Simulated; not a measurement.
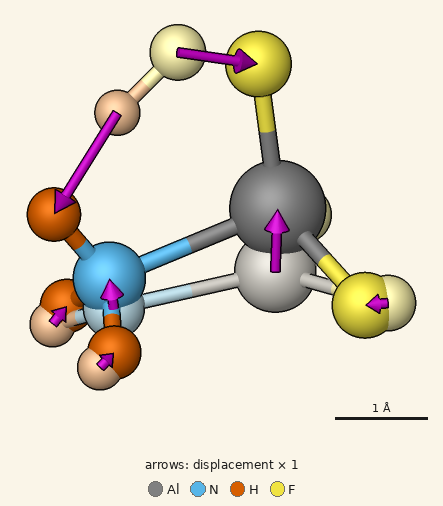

This is a relaxation of AlNH3F3. The starting structure is drawn faded, the final one solid; purple arrows show the displacements, at their true length. The two geometries are superimposed by the best rigid fit.

Style: ball-and-stick. Shown at a tilt.

The run was meant to prepare an end point of a later path (reaction) calculation, from a guessed geometry; whether the relaxed structure still is that end point isn't judged here.

The calculation used RKS PBE-D4/cc-pVDZ.

Input
```yaml
crystal:
  periodic: [false, false, false]
  atoms:
    - { symbol: Al, position_ang: [0.017578, -0.188428, 0.190843] }
    - { symbol: "N", position_ang: [0.001401, -0.075103, 2.065151] }
    - { symbol: H, position_ang: [-0.790815, -0.485813, 2.568321] }
    - { symbol: H, position_ang: [0.876334, -0.268018, 2.563574] }
    - { symbol: F, position_ang: [1.503084, -0.155542, -0.615627] }
    - { symbol: F, position_ang: [-1.449502, -0.398243, -0.625827] }
    - { symbol: F, position_ang: [-0.307179, 2.60033, 0.809115] }
    - { symbol: H, position_ang: [-0.267902, 2.107317, 1.60665] }
basis:
  gaussian: { orbitals: cc-pVDZ }
hamiltonian:
  xc: pbe
  dispersion: d4
relax:
  f_tol: 0.03
  max_steps: 50
```

Run as
```bash
dft run input.yaml --threads 2 --pin off --max-ram 3072MiB --backend cpu --events-out ev --progress --plain --runs-dir out
```

> Which element moves most?

Hydrogen: up to 1.32 Å, against 0.95 Å for fluorine.

> Describe the change and its energy.

Over 13 accepted moves (14 points after the start) the energy falls by 2.280 eV. The largest force component goes from 1.4 to 0.0019 eV/Å. The line search rejected the trial step at point 10 of the run, counted from 0. The atom that moves furthest after the best rigid fit is H8 (1.32 Å). Largest moves by element: H 1.32 Å, F 0.95 Å, Al 0.73 Å, N 0.35 Å. Among the contacts that change: F7–H8 0.938 → 2.797 Å, N2–H8 2.246 → 1.031 Å, Al1–F7 2.875 → 1.708 Å, Al1–N2 1.878 → 2.038 Å. New bonds form, among them: Al1–F7 (2.87 → 1.71 Å), N2–H8 (2.25 → 1.03 Å). Bonds break, among them: F7–H8 (0.94 → 2.80 Å). Among the angles between lasting bonds that change: N2–Al1–F5 118.9° → 100.0°, Al1–N2–H3 118.2° → 111.4°, F5–Al1–F6 122.3° → 117.1°. The run took 26 s on 2 threads of Arm Neoverse V1 (shared host), peak memory 0.13 GiB.

Limits of the set-up: the start holds two separate molecules, 2.2 Å apart at their closest, whose relative position is a soft coordinate.
